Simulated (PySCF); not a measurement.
```xyz
15
charge 0, multiplicity 1
C     1.3512    2.4454    0.4964
O     0.4368    1.5695    1.0847
C    -0.3131    0.8924    0.0777
C    -1.7345    0.6567    0.7305
C    -1.8367   -0.7979    1.3176
Cl   -1.1810   -2.0194    0.1817
H     2.2104    2.6190    1.2479
H     0.9213    3.5288    0.5232
H     1.7874    2.0635   -0.3429
H    -0.6877    1.6599   -0.6566
H     0.2699    0.1008   -0.2900
H    -2.3706    1.0582   -0.1082
H    -1.7528    1.3427    1.6636
H    -3.0567   -1.0767    1.2943
H    -1.2212   -0.7374    2.2570
```

Geometry: a frame of a GFN2-xTB molecular-dynamics simulation, not a minimum.

What structure does this define?

It has 15 atoms: 4 carbon, 9 hydrogen, 1 chlorine and 1 oxygen (C4H9ClO). Its SMILES string is `COCCCCl`. It has no ring. Among its groups: ether, C–Cl bond. Coordination, clear cases only: 1 C tetrahedral; 1 O bent.

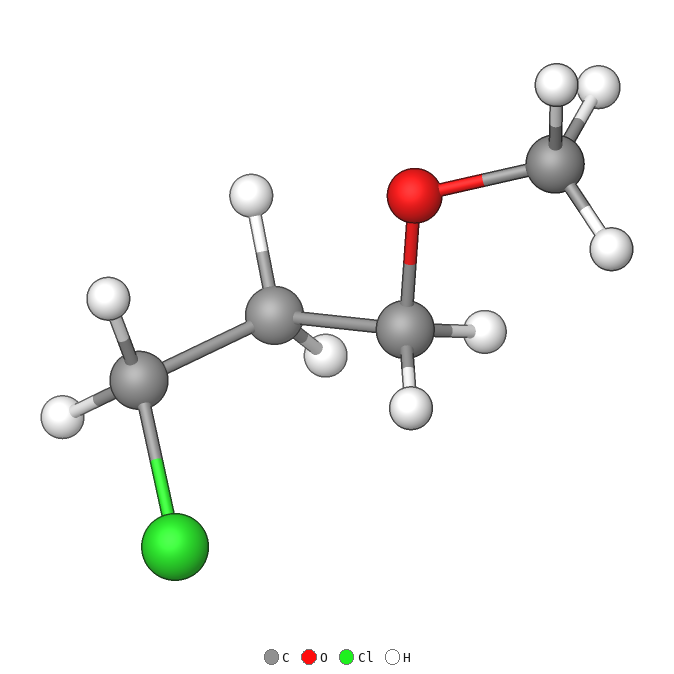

Time and hardware: the PBE0/pcSseg-1 NMR shielding run behind this (15 atoms in its input) took 38 s of wall time on one thread (processor not recorded).
